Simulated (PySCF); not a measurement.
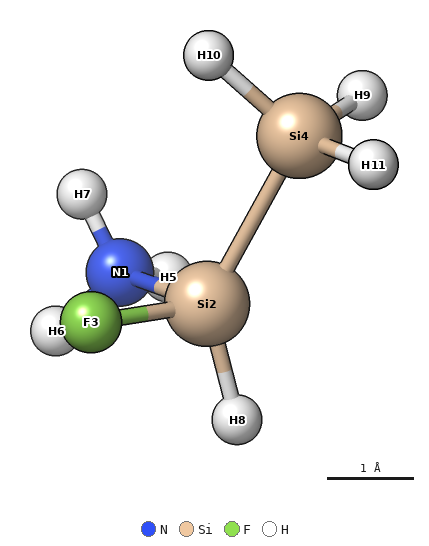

Figure 1. The input geometry (ball-and-stick view, seen at a tilt; atoms are numbered from 1 in the order of the input).

# Run report: Si₂NH₇F (charge +1), geometry relaxation

- system: Si₂NH₇F, charge +1, SMILES [NH3+][SiH](F)[SiH3]
- method: PBE0-D3(BJ)/def2-SVPD geometry optimisation, gas phase (PySCF 2.14.0)

Input file
```
{"job": {"xc": "PBE0", "basis": "def2-SVPD", "d3": "d3bj", "grid": 2, "kind": "geom"}, "charge": 1, "multiplicity": 1}
N      0.447312     0.922668    -1.306005
Si    -0.536392     0.617071     0.386645
F      0.462468     1.597393     1.168950
Si    -0.219971    -1.612693     1.065403
H     -0.067842     0.631819    -2.136326
H      0.645804     1.922587    -1.400040
H      1.349796     0.445637    -1.315134
H     -1.637002     1.505710     0.047465
H     -0.575062    -2.433715    -0.096031
H      1.210014    -1.743599     1.366879
H     -1.079125    -1.852878     2.218194
```

The first line tells a small driver script what to run in PySCF; the rest is the geometry in Å.

Machine: 1 CPU thread, shared host.

Command:
```bash
OMP_NUM_THREADS=1 python <driver script> task.json out
```

Log
```
step   0  E = -736.91647188  max force = 0.017927
step   1  E = -736.92281987  max force = 0.008607
step   2  E = -736.92345061  max force = 0.002343
step   3  E = -736.92356001  max force = 0.000776
step   4  E = -736.92360466  max force = 0.000912
step   5  E = -736.92364089  max force = 0.000734
step   6  E = -736.92366908  max force = 0.000545
step   7  E = -736.92369091  max force = 0.000550
step   8  E = -736.92371657  max force = 0.001111
step   9  E = -736.92374614  max force = 0.001366
step  10  E = -736.92377570  max force = 0.000963
step  11  E = -736.92379702  max force = 0.000266
step  12  E = -736.92380669  max force = 0.000299
optimisation converged
```

Trajectory as extended XYZ (Å, eV, eV/Å), 10 of the 13 frames kept, from step=0 to step=12
```
11
Properties=species:S:1:pos:R:3:forces:R:3 step=0 energy=-20052.51858
N     0.4473    0.9227   -1.3060   -0.3322  -0.4220   0.3964
Si   -0.5364    0.6171    0.3866    0.7993   0.2512  -0.9218
F     0.4625    1.5974    1.1689    0.6517   0.4422   0.8789
Si   -0.2200   -1.6127    1.0654   -0.1720   0.0052  -0.2024
H    -0.0678    0.6318   -2.1363   -0.0092  -0.0436  -0.2137
H     0.6458    1.9226   -1.4000   -0.0644   0.0694   0.0831
H     1.3498    0.4456   -1.3151    0.1126  -0.0642  -0.0627
H    -1.6370    1.5057    0.0475   -0.8761  -0.1507  -0.0690
H    -0.5751   -2.4337   -0.0960   -0.1748  -0.2264  -0.3707
H     1.2100   -1.7436    1.3669    0.4049   0.1674   0.0631
H    -1.0791   -1.8529    2.2182   -0.3397  -0.0284   0.4189
11
Properties=species:S:1:pos:R:3:forces:R:3 step=1 energy=-20052.69132
N     0.4725    0.8583   -1.2745    0.2418   0.2263  -0.3194
Si   -0.4160    0.7000    0.3848   -0.2362  -0.2281   0.4426
F     0.5735    1.6757    1.2325   -0.1082  -0.0903  -0.1193
Si   -0.2731   -1.5654    1.0235    0.0700   0.1302   0.0260
H    -0.0532    0.5251   -2.0899   -0.0492  -0.0019   0.0553
H     0.6590    1.8579   -1.4234    0.0672  -0.0271  -0.1258
H     1.3829    0.3848   -1.2931   -0.0184   0.0305   0.0298
H    -1.6902    1.4030    0.0933    0.0536   0.0186  -0.0154
H    -0.6750   -2.3673   -0.1630   -0.0092   0.0215  -0.0667
H     1.1798   -1.6935    1.3206    0.0068  -0.0919   0.0218
H    -1.1605   -1.7788    2.1890   -0.0183   0.0122   0.0712
11
Properties=species:S:1:pos:R:3:forces:R:3 step=3 energy=-20052.71146
N     0.4857    0.8894   -1.2894    0.0030   0.0225   0.0092
Si   -0.4195    0.6797    0.3960    0.0266   0.0306  -0.0399
F     0.5477    1.6728    1.2393   -0.0023  -0.0065   0.0295
Si   -0.2657   -1.5776    1.0371    0.0316  -0.0178  -0.0005
H    -0.0461    0.5390   -2.0927   -0.0001  -0.0145   0.0069
H     0.6639    1.8863   -1.4608   -0.0143  -0.0044   0.0068
H     1.4002    0.4265   -1.3058   -0.0027  -0.0047  -0.0010
H    -1.6938    1.3736    0.0929   -0.0153  -0.0165  -0.0091
H    -0.6909   -2.3521   -0.1632   -0.0158   0.0107   0.0019
H     1.1789   -1.7703    1.3402   -0.0095  -0.0148  -0.0014
H    -1.1605   -1.7675    2.2062   -0.0012   0.0155  -0.0024
11
Properties=species:S:1:pos:R:3:forces:R:3 step=4 energy=-20052.71267
N     0.4892    0.8979   -1.2888   -0.0169  -0.0197   0.0405
Si   -0.4165    0.6759    0.3961    0.0429   0.0363  -0.0469
F     0.5405    1.6702    1.2489   -0.0013   0.0048   0.0224
Si   -0.2609   -1.5815    1.0350   -0.0003  -0.0136  -0.0094
H    -0.0416    0.5390   -2.0890    0.0043  -0.0046  -0.0045
H     0.6575    1.8955   -1.4629   -0.0100   0.0096   0.0043
H     1.4067    0.4413   -1.3046    0.0069   0.0041  -0.0053
H    -1.6953    1.3604    0.0886   -0.0100  -0.0171  -0.0004
H    -0.7012   -2.3457   -0.1663   -0.0141  -0.0028   0.0076
H     1.1797   -1.7970    1.3380   -0.0003   0.0004  -0.0059
H    -1.1583   -1.7561    2.2047   -0.0012   0.0027  -0.0023
11
Properties=species:S:1:pos:R:3:forces:R:3 step=5 energy=-20052.71366
N     0.4947    0.9076   -1.2848   -0.0166  -0.0345   0.0377
Si   -0.4107    0.6722    0.3968    0.0311   0.0263  -0.0317
F     0.5314    1.6725    1.2591   -0.0011  -0.0028   0.0104
Si   -0.2582   -1.5876    1.0290   -0.0207   0.0002  -0.0062
H    -0.0317    0.5383   -2.0831    0.0065   0.0036  -0.0091
H     0.6476    1.9072   -1.4610   -0.0047   0.0116   0.0001
H     1.4181    0.4631   -1.3001    0.0105   0.0125  -0.0043
H    -1.6966    1.3420    0.0855   -0.0054  -0.0098   0.0035
H    -0.7200   -2.3427   -0.1700   -0.0085  -0.0063   0.0074
H     1.1794   -1.8259    1.3262    0.0063   0.0059  -0.0081
H    -1.1543   -1.7468    2.2022    0.0024  -0.0067   0.0003
11
Properties=species:S:1:pos:R:3:forces:R:3 step=7 energy=-20052.71502
N     0.5100    0.9313   -1.2722    0.0032  -0.0013  -0.0144
Si   -0.4042    0.6615    0.3938   -0.0272  -0.0275   0.0283
F     0.5131    1.6607    1.2831    0.0031  -0.0027  -0.0086
Si   -0.2630   -1.6033    1.0108   -0.0210   0.0075  -0.0039
H     0.0044    0.5481   -2.0779    0.0068   0.0031  -0.0017
H     0.6288    1.9367   -1.4435    0.0010   0.0008  -0.0016
H     1.4491    0.5202   -1.2820    0.0035   0.0093   0.0085
H    -1.7015    1.3089    0.0811    0.0120   0.0164  -0.0042
H    -0.7756   -2.3493   -0.1728    0.0030  -0.0033  -0.0009
H     1.1752   -1.8726    1.2755    0.0057   0.0029  -0.0079
H    -1.1365   -1.7423    2.2039    0.0099  -0.0053   0.0065
11
Properties=species:S:1:pos:R:3:forces:R:3 step=8 energy=-20052.71572
N     0.5213    0.9482   -1.2606    0.0150   0.0235  -0.0394
Si   -0.4061    0.6530    0.3917   -0.0571  -0.0436   0.0416
F     0.5006    1.6443    1.3000    0.0076   0.0022  -0.0072
Si   -0.2717   -1.6157    0.9943   -0.0049  -0.0008  -0.0018
H     0.0365    0.5596   -2.0763    0.0055  -0.0029   0.0054
H     0.6194    1.9573   -1.4248    0.0009  -0.0069   0.0009
H     1.4705    0.5605   -1.2601   -0.0031   0.0008   0.0132
H    -1.7050    1.2966    0.0775    0.0176   0.0262  -0.0080
H    -0.8192   -2.3578   -0.1757    0.0058   0.0024  -0.0057
H     1.1706   -1.8965    1.2252    0.0012  -0.0016  -0.0060
H    -1.1170   -1.7497    2.2083    0.0116   0.0007   0.0070
11
Properties=species:S:1:pos:R:3:forces:R:3 step=9 energy=-20052.71652
N     0.5354    0.9687   -1.2430    0.0225   0.0403  -0.0483
Si   -0.4138    0.6426    0.3904   -0.0702  -0.0414   0.0357
F     0.4838    1.6201    1.3224    0.0104   0.0077   0.0000
Si   -0.2844   -1.6317    0.9701    0.0142  -0.0103   0.0012
H     0.0803    0.5743   -2.0730    0.0026  -0.0094   0.0109
H     0.6105    1.9813   -1.3983   -0.0001  -0.0129   0.0024
H     1.4952    0.6080   -1.2233   -0.0087  -0.0088   0.0136
H    -1.7093    1.2910    0.0721    0.0177   0.0274  -0.0081
H    -0.8753   -2.3670   -0.1823    0.0049   0.0075  -0.0088
H     1.1636   -1.9219    1.1512   -0.0035  -0.0057  -0.0034
H    -1.0862   -1.7654    2.2136    0.0102   0.0056   0.0048
11
Properties=species:S:1:pos:R:3:forces:R:3 step=11 energy=-20052.71791
N     0.5520    0.9873   -1.2143    0.0069   0.0124  -0.0034
Si   -0.4359    0.6357    0.3945   -0.0104   0.0086  -0.0042
F     0.4582    1.5905    1.3543   -0.0002   0.0008   0.0076
Si   -0.3010   -1.6488    0.9322    0.0137  -0.0057   0.0036
H     0.1381    0.5819   -2.0599   -0.0027  -0.0075   0.0048
H     0.6093    2.0012   -1.3657    0.0001  -0.0052  -0.0030
H     1.5183    0.6489   -1.1563   -0.0040  -0.0077   0.0010
H    -1.7152    1.3099    0.0656    0.0011   0.0010  -0.0003
H    -0.9452   -2.3659   -0.2024   -0.0027   0.0050  -0.0027
H     1.1545   -1.9422    1.0360   -0.0024  -0.0027  -0.0022
H    -1.0333   -1.7985    2.2158    0.0006   0.0009  -0.0012
11
Properties=species:S:1:pos:R:3:forces:R:3 step=12 energy=-20052.71817
N     0.5532    0.9858   -1.2102   -0.0005  -0.0019   0.0100
Si   -0.4398    0.6383    0.3973    0.0096   0.0154  -0.0065
F     0.4541    1.5912    1.3596   -0.0035  -0.0031   0.0022
Si   -0.3013   -1.6481    0.9274    0.0019   0.0012   0.0035
H     0.1418    0.5756   -2.0546   -0.0028  -0.0027   0.0004
H     0.6122    1.9987   -1.3665    0.0009  -0.0001  -0.0045
H     1.5184    0.6455   -1.1463    0.0002  -0.0022  -0.0022
H    -1.7162    1.3166    0.0658   -0.0024  -0.0047   0.0007
H    -0.9514   -2.3585   -0.2082   -0.0029   0.0011   0.0001
H     1.1547   -1.9420    1.0210    0.0003  -0.0002  -0.0027
H    -1.0259   -1.8034    2.2145   -0.0007  -0.0027  -0.0012
```

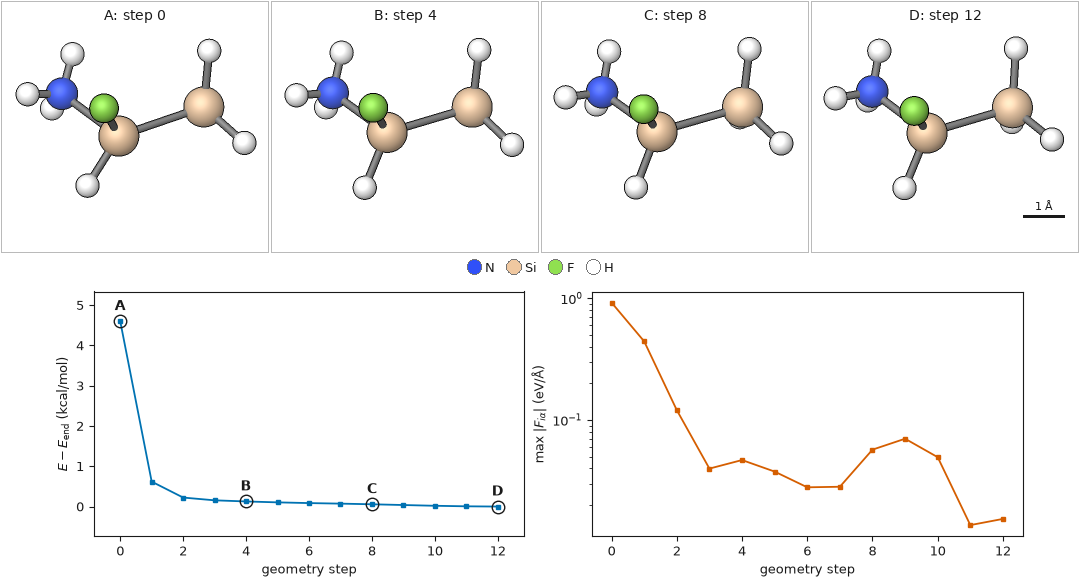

Figure 2. Frames of the relaxation (ball-and-stick view, seen at a tilt) above the curves, on which the letters mark them (steps are counted from 0).

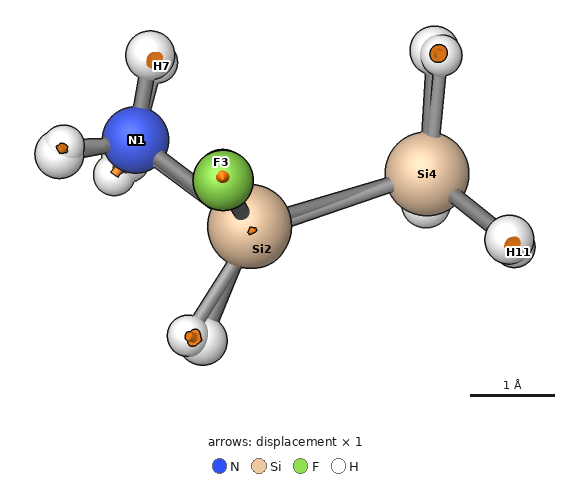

Figure 3. Start (faint) and end (solid) with the displacements as orange arrows, at true length (ball-and-stick view, seen at a tilt). The two geometries are laid on each other by the best rigid fit. After 12 geometry steps the energy has fallen by 4.60 kcal/mol. Largest force component: 0.92 eV/Å at the start, 0.015 eV/Å at the end. The largest move after the best rigid fit is that of H9, 0.31 Å. Largest moves by element: H 0.31 Å, F 0.13 Å, Si 0.09 Å, N 0.08 Å. Distances before and after: N1–Si2 1.981 → 1.921 Å, Si2–H8 1.455 → 1.483 Å, Si4–H11 1.458 → 1.485 Å, Si4–H10 1.467 → 1.488 Å. Among the angles that change: Si4–Si2–H8 138.4° → 123.1°, F3–Si2–H8 102.2° → 109.8°, N1–Si2–H8 94.7° → 100.1°. (Atoms are counted from 1 in the order of the input.)

Summary

| quantity | value |
| --- | --- |
| outcome | converged |
| total energy | −736.923807 hartree |
| point group | C1 |
| wall time | 3.3 min |
| peak memory | 0.62 GiB |

Hardware: one thread of Arm Neoverse N1. The machine was shared with other jobs.
